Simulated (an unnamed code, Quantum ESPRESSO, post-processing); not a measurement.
# honeycomb BP, 3 layers, AB stacking: response to a perpendicular field, part 5 of 6

Aim: how honeycomb BP, 3 layers, AB stacking screens a field along its normal, and what the field does to its bands.

Quantum ESPRESSO 7.5; plane-wave DFT, PBEsol, GBRV ultrasoft pseudopotentials; geometry and cross-check by the unnamed code with PAW datasets.

So far. Step 11 (SCF with pw.x: field -0.2 V/Å): The dipole goes from 0.0000 to -0.0858 e Å, 0.4292 e Å per V/Å. Step 12 (Potential by pp.x): The slope in the vacuum is -0.200 eV/Å for an applied -0.20 V/Å, as it should be.

### Step 13. Bands along a path: field -0.2 V/Å

The input, f3.bands.in:

```
&control
  prefix = 'f3.bands'
  outdir = './out'
  pseudo_dir = './pseudo'
  calculation = 'bands'
  tefield = .true.
  dipfield = .true.
/
&system
  ibrav = 0
  nat = 6
  ntyp = 2
  ecutwfc = 40
  ecutrho = 200
  occupations = 'smearing'
  smearing = 'fd'
  degauss = 0.004
  edir = 3
  emaxpos = 0.97
  eopreg = 0.04
  eamp = -0.00388938
  nbnd = 18
/
&electrons
  conv_thr = 1e-07
  mixing_beta = 0.4
  electron_maxstep = 120
  mixing_mode = 'local-TF'
/
ATOMIC_SPECIES
  P   30.9738  p_pbesol_v1.5.uspp.F.UPF
  B   10.8100  b_pbesol_v1.4.uspp.F.UPF
CELL_PARAMETERS angstrom
  3.20152549905800 -0.00000000000000 -0.00000000000000
  -1.60076274952900 2.77260241304788 -0.00000000000000
  -0.00000000000000 -0.00000000000000 23.60000000000000
ATOMIC_POSITIONS crystal
  P   0.666666666667 0.333333333333 0.351918503283
  B   0.333333333333 0.666666666667 0.350950696106
  P   -0.000000000000 -0.000000000000 0.500016022310
  B   0.666666666667 0.333333333333 0.500016080763
  P   0.666666666667 0.333333333333 0.648065616959
  B   0.333333333333 0.666666666667 0.649033080579
K_POINTS crystal_b
4
  0.0000000000 0.0000000000 0.0000000000 14
  0.5000000000 0.0000000000 0.0000000000 14
  0.3333333333 0.3333333333 0.0000000000 14
  0.0000000000 0.0000000000 0.0000000000 1
```

On the command line:

```sh
$ cp -r out/f3.save out/f3.bands.save
$ cp out/f3.xml out/f3.bands.xml
$ OMP_NUM_THREADS=1 mpirun -n 4 pw.x -nk 4 -in f3.bands.in > f3.bands.out
```

Numbers of over 12 decimals in the logs are rounded to 6 here.

What it wrote:

```text
[banner, memory and clock lines left out]
Program PWSCF v.7.5 starts
[citation notice left out]

[...]
bravais-lattice index     =            0
     lattice parameter (alat)  =       6.0500  a.u.
     unit-cell volume          =    1413.6867 (a.u.)^3
     number of atoms/cell      =            6
     number of atomic types    =            2
     number of electrons       =        24.00
     number of Kohn-Sham states=           18
     kinetic-energy cutoff     =      40.0000  Ry
     charge density cutoff     =     200.0000  Ry
     Exchange-correlation= SLA  PW   PSX  PSC
                           (   1   4  10   8   0   0   0)

[...]
PseudoPot. # 1 for P  read from file:
     ./pseudo/p_pbesol_v1.5.uspp.F.UPF
     Pseudo is Ultrasoft + core correction, Zval =  5.0
     Generated by new atomic code, or converted to UPF format
     Using radial grid of  903 points,  6 beta functions with:
                l(1) =   0
                l(2) =   0
                l(3) =   1
                l(4) =   1
                l(5) =   2
                l(6) =   2
     Q(r) pseudized with  8 coefficients,  rinner =    1.300   1.300   1.300
                                                       1.300   1.300

     PseudoPot. # 2 for B  read from file:
     ./pseudo/b_pbesol_v1.4.uspp.F.UPF
     Pseudo is Ultrasoft + core correction, Zval =  3.0
     Generated by new atomic code, or converted to UPF format
     Using radial grid of  781 points,  4 beta functions with:
                l(1) =   0
                l(2) =   0
                l(3) =   1
                l(4) =   1
     Q(r) pseudized with  8 coefficients,  rinner =    1.100   1.100   1.100

     atomic species   valence    mass     pseudopotential
     P                 5.00    30.97380     P ( 1.00)
     B                 3.00    10.81000     B ( 1.00)

     No symmetry found

[...]
number of k points=    43  Fermi-Dirac smearing, width (Ry)=  0.0040
[...]
Dense  grid:    67659 G-vectors     FFT dimensions: (  27,  27, 216)

     Smooth grid:    48251 G-vectors     FFT dimensions: (  25,  25, 180)

     The potential is recalculated from file :
     ./out/f3.bands.save/charge-density

     negative rho (up, down):  1.764E-04 0.000E+00

     Adding external electric field

     Computed dipole along edir(3) :
        Dipole               -0.1622 Ry au,         -0.4123 Debye
        Dipole field         -0.0014 Ry au,

        E field amplitude [Ha a.u.]: -3.8894E-03
        Potential amp.       -0.2096 Ry
        Total length         42.8136 bohr

     Starting wfcs are   24 randomized atomic wfcs

     Band Structure Calculation
     Davidson diagonalization with overlap
     c_bands:  1 eigenvalues not converged

     ethr =  4.17E-10,  avg # of iterations = 77.3

     End of band structure calculation

          k = 0.0000 0.0000 0.0000 (  5945 PWs)   bands (ev):

   -14.4625 -14.2649 -14.0045  -5.7174  -4.7856  -3.5595  -2.2717  -2.2717
    -2.0906  -2.0906  -2.0396  -2.0396   3.1907   3.8766   3.9899   3.9899
     4.1643   4.1643

          k = 0.0357 0.0206 0.0000 (  5961 PWs)   bands (ev):

   -14.4427 -14.2453 -13.9851  -5.6955  -4.7645  -3.5392  -2.3778  -2.3130
    -2.1986  -2.1416  -2.1333  -2.0780   3.2130   3.8915   3.9418   4.0721
     4.1118   4.2290

[...]
```

This step gave:

| Item | Value |
| --- | --- |
| valence top, on the run's zero | -0.4772 eV |
| conduction bottom, on the run's zero | 0.1511 eV |
| gap by band count | 0.6283 eV |

Band numbers count within the set of bands kept for display. Electronic bands along the path, in eV, zero at the highest filled level of the SCF mesh; v1 is the highest filled band, c1 the lowest empty one:

| point | v4 | v3 | v2 | v1 | c1 | c2 | c3 | c4 |
| --- | --- | --- | --- | --- | --- | --- | --- | --- |
| Γ | -1.53 | -1.53 | -1.48 | -1.48 | 3.75 | 4.43 | 4.55 | 4.55 |
| M | -3.46 | -1.66 | -1.08 | -0.80 | 1.33 | 1.52 | 1.99 | 2.62 |
| K | -6.21 | -0.55 | 0.00 | 0.00 | 0.71 | 0.94 | 1.54 | 5.77 |
| Γ | -1.53 | -1.53 | -1.48 | -1.48 | 3.75 | 4.43 | 4.55 | 4.55 |

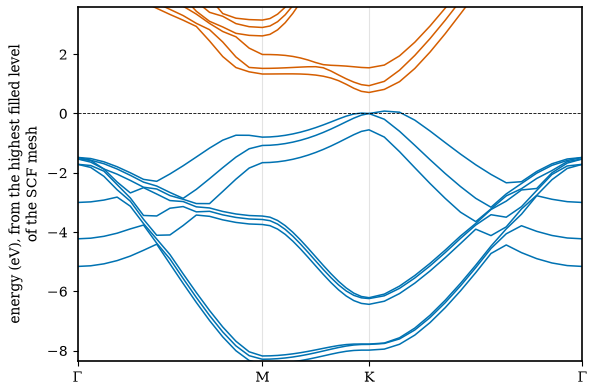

Electronic bands along the path; lines of filled and empty bands in two colours.

Upper empty bands that drop with the field can be states of the vacuum, held by the sawtooth; they depend on the cell's width.

Along this path the valence top lies near K and the conduction bottom at K.

### Step 14. Valence density

plot_num = 0 writes the valence density.

The input, f0.rho.in:

```
&inputpp
  prefix = 'f0'
  outdir = './out'
  filplot = 'f0.rho.dat'
  plot_num = 0
/
```

On the command line:

```sh
$ OMP_NUM_THREADS=1 mpirun -n 4 pp.x -in f0.rho.in > f0.rho.out
```

What it wrote:

```text
[banner, memory and clock lines left out]
Program POST-PROC v.7.5 starts

          URL

     ./out/f0.save/

     IMPORTANT: XC functional enforced from input :
     Exchange-correlation= PBESOL
                           (   1   4  10   8   0   0   0)
     Any further DFT definition will be discarded
     Please, verify this is what you really want

     negative rho (up, down):  1.767E-04 0.000E+00

     Adding external electric field

     Computed dipole along edir(3) :
        Dipole                0.0000 Ry au,          0.0000 Debye
        Dipole field          0.0000 Ry au,

        Potential amp.       -0.0000 Ry
        Total length         42.8136 bohr

     Calling punch_plot, plot_num =   0
     Writing data to file  f0.rho.dat
     Message from routine chdens:
     namelist plot not found or invalid, exiting
```

This step gave:

- electrons by integration: 24.00 e

The valence density, planar mean oscillates, so the rows of the table below give means over windows of 2 Å about each position, cut where the curve ends. Its maxima inside the range that stand out by 2 % of the span (Å: e/Å³): 8.3: 0.566, 11.8: 0.566, 15.3: 0.566. Its minima: 10.1: 0.0410, 13.5: 0.0411.

Mean over planes. Valence density, planar mean against z; means over each step:

| z (Å) | valence density, planar mean (e/Å³) |
| --- | --- |
| 4 | 2.9e-5 |
| 6 | 0.0126 |
| 8 | 0.374 |
| 10 | 0.114 |
| 12 | 0.384 |
| 14 | 0.161 |
| 16 | 0.302 |
| 18 | 0.00386 |
| 20 | 8.4e-6 |

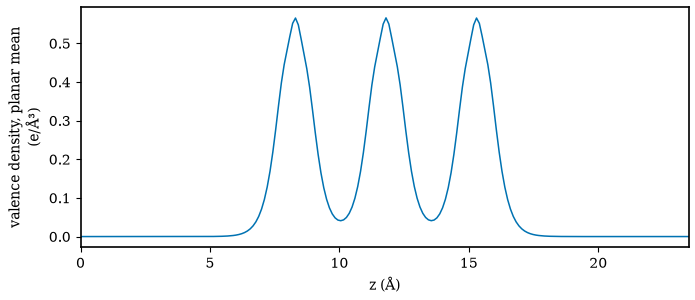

Valence density, planar mean against z.

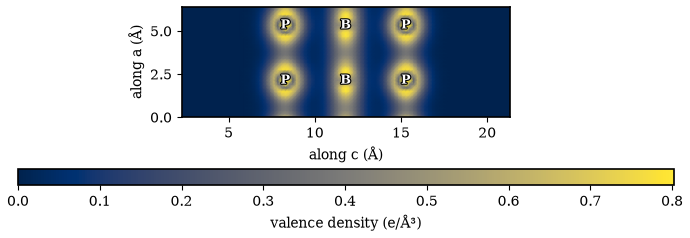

Valence density in the ca plane at fractional y = 0.333, with atoms of P and B within 0.2 Å of it. It is the smooth field of the valence electrons, not physical close to the nuclei. The far vacuum is left out of the map.

The density integrates to 24.000 electrons, as the 24 of the input ask.

### Step 15. Valence density

The input, f2.rho.in:

```
&inputpp
  prefix = 'f2'
  outdir = './out'
  filplot = 'f2.rho.dat'
  plot_num = 0
/
```

On the command line:

```sh
$ OMP_NUM_THREADS=1 mpirun -n 4 pp.x -in f2.rho.in > f2.rho.out
```

### Step 16. Charge moved by a field of 0.2 V/Å

Read from the output:

- largest charge moved across a plane: 0.001075 e/Å²
- dipole step: -1.750 eV

The planar mean oscillates, so the rows of the table below give means over windows of 1 Å about each position, cut where the curve ends. Its maxima inside the range that stand out by 2 % of the span (Å: e/Å³): 7.2: 8.0e-4, 8.6: 6.3e-5, 10.8: 3.3e-4, 12.0: 2.3e-5, 14.2: 3.2e-4, 15.4: 1.3e-4. Its minima: 8.2: -1.2e-4, 9.4: -3.2e-4, 11.7: -2.4e-5, 12.8: -3.3e-4, 15.0: -6.7e-5, 16.4: -8.1e-4.

Table of planar mean by z; means over each step:

| z (Å) | planar mean (e/Å³) |
| --- | --- |
| 2 | 1.5e-8 |
| 3 | 2.0e-7 |
| 4 | 2.5e-6 |
| 5 | 2.7e-5 |
| 6 | 2.1e-4 |
| 7 | 6.8e-4 |
| 8 | 1.1e-4 |
| 9 | -1.5e-4 |
| 10 | -2.9e-5 |
| 11 | 2.2e-4 |
| 12 | -4.5e-5 |
| 13 | -2.3e-4 |
| 14 | 2.1e-4 |
| 15 | 5.0e-5 |
| 16 | -4.5e-4 |
| 17 | -5.1e-4 |
| 18 | -9.1e-5 |
| 19 | -9.2e-6 |
| 20 | -7.1e-7 |
| 21 | -4.8e-8 |

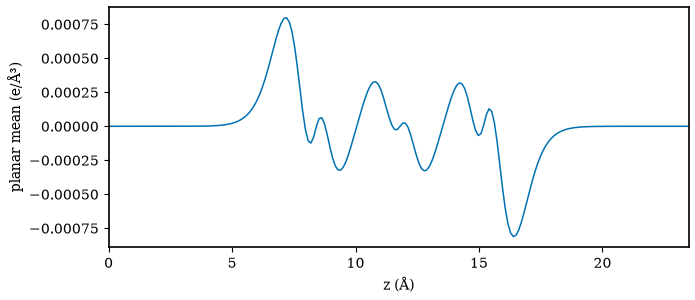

Planar mean, plotted against z.

The running integral, electrons below z oscillates, so the rows of the table below give means over windows of 2.5 Å about each position, cut where the curve ends. Its maxima inside the range that stand out by 2 % of the span (Å: e/Å²): 7.9: 0.00107, 11.5: 0.00107, 15.6: 0.00107. Its minima: 9.9: 7.9e-4, 13.4: 7.9e-4.

Running integral, electrons below z against z; means over each step:

| z (Å) | running integral, electrons below z (e/Å²) |
| --- | --- |
| 2.5 | 7.5e-8 |
| 5.0 | 3.1e-5 |
| 7.5 | 7.8e-4 |
| 10.0 | 9.1e-4 |
| 12.5 | 9.7e-4 |
| 15.0 | 9.8e-4 |
| 17.5 | 1.9e-4 |
| 20.0 | 7.2e-7 |
| 22.5 | 0 |

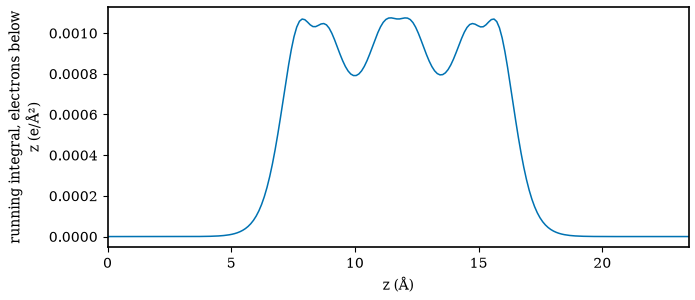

Running integral, electrons below z against z.

### Step 17. Polarisability from the dipole between 0 and 0.1 V/A

Read from the output:

```
change of slope in the vacuum : 0.10000 eV/Å
polarisability a cell         : 6.182 Å³
sheet polarisability 4πα/A    : 8.752 Å
```

Table of change of the potential energy, second field less first by z:

| z (Å) | change of the potential energy, second field less first (eV) |
| --- | --- |
| 0 | -0.371 |
| 2 | -0.542 |
| 4 | -0.342 |
| 6 | -0.145 |
| 8 | -0.0494 |
| 10 | -0.0246 |
| 12 | 6.2e-4 |
| 14 | 0.0350 |
| 16 | 0.0514 |
| 18 | 0.184 |
| 20 | 0.383 |
| 22 | 0.583 |

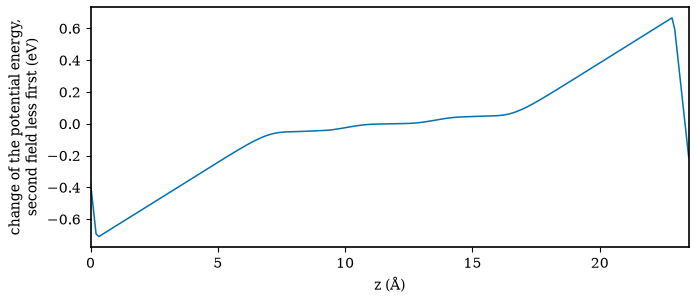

Change of the potential energy, second field less first against z.

### Step 18. Dipole against field

Dipole along the normal, dipole moment against applied field:

| applied field (V/Å) | dipole along the normal, dipole moment (e·Å) |
| --- | --- |
| -0.200 | -0.0858 |
| 0.000 | 0 |
| 0.100 | 0.0429 |
| 0.200 | 0.0859 |

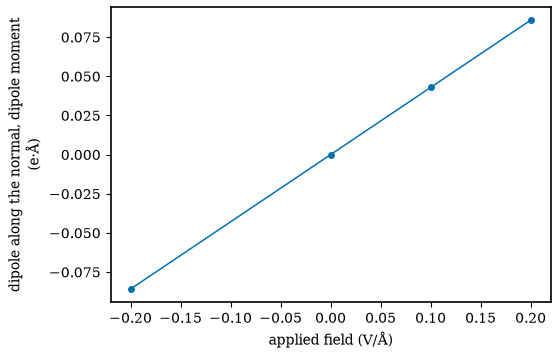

Dipole along the normal, dipole moment, plotted against applied field.

### Step 19. The same in the unnamed code: field 0.1 V/Å

A second code with its own PAW datasets, on the same atoms.

Level of this step: plane-wave DFT, PBE, unnamed-code PAW (unnamed code).

The input, input.yaml:

```yaml
crystal:
  lattice:
    - [3.2015254991, 0.0, 0.0]
    - [-1.6007627495, 2.772602413, 0.0]
    - [0.0, 0.0, 23.6]
  atoms:
    - { symbol: P, position: [0.6666666667, 0.3333333333, 0.3519185033] }
    - { symbol: B, position: [0.3333333333, 0.6666666667, 0.3509506961] }
    - { symbol: P, position: [0.0, 0.0, 0.5000160223] }
    - { symbol: B, position: [0.6666666667, 0.3333333333, 0.5000160808] }
    - { symbol: P, position: [0.6666666667, 0.3333333333, 0.648065617] }
    - { symbol: B, position: [0.3333333333, 0.6666666667, 0.6490330806] }
kpoints:
  mp_grid: { grid: [12, 12, 1] }
hamiltonian:
  xc: pbe
scf:
  occupations: { method: fermi_dirac, width: 0.054 }
  convergence: { dr2_threshold: 1.0e-09 }
efield:
  axis: 3
  dipole_correction: true
  ramp_position: 0.97
  ramp_width: 0.04
  amplitude: 0.1
output:
  write_potential: true
  write_density: true
  volumetric_format: npy
```

On the command line:

```sh
$ dft run input.yaml --threads 4 --pin off --max-ram 8192MiB --backend cpu --events-out ev --progress --plain --runs-dir out
```

What it wrote:

```text
[...]
Crystal: 6 atoms, lattice volume = 209.487 Å³
Basis set: ecut = 420 eV, 4147 PW (Γ)
Bands: 18, of which v1, the nominal top of the filled ones, is band 12 counted from 1 (11 counted from 0)
Symmetry: 6 space group operations
[...]
k-points: 19 of 144 (time reversal used)
[...]
SCF iter   1: F=—  HF=-2737.371219 eV  |F-HF|=—  |Δ(HF+E_count)|=         —  Δρ=5.45e-2  dr2=7.16e0  ethr=3.10e-3  p=0.048 e·Å  D=4.17e-2 V/Å  ΔV_dip=-0.98 eV  dr2_dipole=3.43e-4  V_vac-E_F(+/−)=7.41/6.19 eV  ⟨swp⟩=10.4  Hψ=2841  notcnv=0
[...]
SCF iter  13: F=-2734.970010 eV  HF=-2734.970010 eV  |F-HF|=5.35e-10  |Δ(HF+E_count)|=  6.68e-10  Δρ=2.54e-7  dr2=1.46e-10  ethr=4.17e-12  p=0.043 e·Å  D=3.69e-2 V/Å  ΔV_dip=-0.87 eV  dr2_dipole=4.74e-12  V_vac-E_F(+/−)=5.35/4.02 eV  ⟨swp⟩=11.0  Hψ=1847  notcnv=0
SCF 1 converged in 13 iterations: F = -2734.970010 eV  dr2 = 1.46e-10
[...]
WARN: The output density's exchange-correlation potential varies sharply where the density is thin. Do not read a vacuum level from v_tot or v_xc, or from such a field of the output density. On a cell that repeats whose density bears no net charge and no dipole along the vacuum's axis use v_es (v_loc + v_h of the components); under efield.dipole_correction with no amplitude use v_es + v_field, which holds any externa [...]
SCF converged after 13 iterations
Free energy (F): -2734.970010 eV
[...]
Internal energy: -2734.969967 eV  (E = F + TS)
E sigma→0 (E₀):  -2734.969988 eV
Entropy (-TS):   -0.000043 eV (-0.007 meV/atom)
Fermi energy:    -0.014840 eV
Dipole field:    D = 0.036893 V/Å  (p = 0.042710 e·Å, saw-weighted, corrected)
Work function:   not extracted (applied field tilts the vacuum); planar V_es + V_field profile in the machine report
[...]
--- Band table (eV; the first three rows and the last of 19) ---
  k-point 0: bands = [... 8 lower, -2.0369, -2.0369, -1.9592, -1.9592, 3.4229, 3.9633, 4.1856, 4.1856, ... 2 higher]
  k-point 1: bands = [... 8 lower, -2.4843, -2.3424, -2.2481, -2.1571, 3.5345, 3.9522, 3.9963, 4.1314, ... 2 higher]
  k-point 2: bands = [... 8 lower, -3.0067, -2.8243, -2.7310, -2.6215, 3.4592, 3.5765, 3.7472, 4.0416, ... 2 higher]
  k-point 18: bands = [... 8 lower, -6.6257, -0.9615, -0.4491, -0.4377, 0.3345, 0.4779, 1.0951, 5.4555, ... 2 higher]
```

Elapsed: 3.8 s, on 4 threads; peak memory 0.42 GiB; 14 s of CPU time.

Numbers from this step:

| Quantity | Value |
| --- | --- |
| free energy | -2734.9700 eV |
| Fermi energy | -0.01484 eV |
| gap by band count | 0.7723 eV |
| dipole along the normal | 0.04271 e·Å |

At 0.1 V/Å the unnamed code's dipole is 0.0427 e Å against 0.0429 from pw.x, under another functional.

### Step 20. The same in the unnamed code: field -0.1 V/Å

input.yaml is the input of step 19 with these lines changed:

```diff
@@ -24,3 +24,3 @@
   ramp_width: 0.04
-  amplitude: 0.1
+  amplitude: -0.1
 output:
```

What it wrote:

```text
[...]
Crystal: 6 atoms, lattice volume = 209.487 Å³
Basis set: ecut = 420 eV, 4147 PW (Γ)
Bands: 18, of which v1, the nominal top of the filled ones, is band 12 counted from 1 (11 counted from 0)
Symmetry: 6 space group operations
[...]
k-points: 19 of 144 (time reversal used)
[...]
k-point 0: bands = [... 8 lower, -2.0663, -2.0663, -1.9890, -1.9890, 3.3947, 3.9342, 4.1555, 4.1555, ... 2 higher]
  k-point 1: bands = [... 8 lower, -2.5141, -2.3725, -2.2776, -2.1870, 3.5060, 3.9222, 3.9670, 4.1027, ... 2 higher]
  k-point 2: bands = [... 8 lower, -3.0365, -2.8544, -2.7604, -2.6513, 3.4291, 3.5471, 3.7174, 4.0134, ... 2 higher]
  k-point 18: bands = [... 8 lower, -6.6555, -0.9915, -0.4787, -0.4676, 0.3045, 0.4484, 1.0652, 5.4257, ... 2 higher]
[key lines of the parts left out:]
SCF converged after 13 iterations
Free energy (F): -2734.970008 eV
Fermi energy:    -0.044752 eV
Dipole field:    D = -0.036876 V/Å  (p = -0.042691 e·Å, saw-weighted, corrected)
```

The job ended after 3.7 s (4 threads; peak memory 0.42 GiB; 14 s of CPU time).

Read from the output:

```
Fermi energy            : -0.04475 eV
gap by band count       : 0.7720 eV
dipole along the normal : -0.04269 e·Å
```

### Step 21. Dipole against field, the unnamed code

Table of dipole along the normal, dipole moment by applied field:

| applied field (V/Å) | dipole along the normal, dipole moment (e·Å) |
| --- | --- |
| -0.1000 | -0.0427 |
| 0.0000 | -3.5e-5 |
| 0.1000 | 0.0427 |

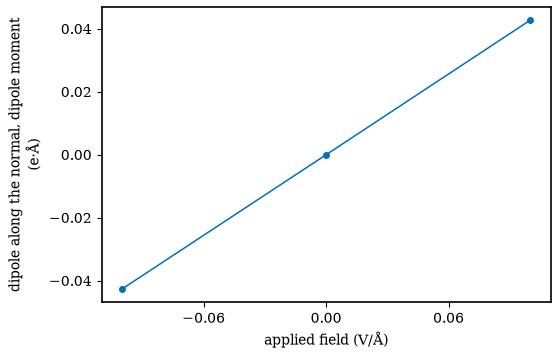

Dipole along the normal, dipole moment against applied field.

(Continued in part 6 of 6.)

[Logs are printed without paths, hosts, clocks, repeated set-up lines and the standing remarks that a program may print on its own settings, such as how far it seeks lower states.]

[Hosts, paths, dates, database ids (printed as entryN), source tags and the programs' standing remarks are cut or masked in the printed files.]

[Maps of the electrostatic potential energy from the unnamed code leave out the sawtooth potential of an applied field or a dipole correction, so their vacuum need not be flat; planar profiles and work functions include it.]
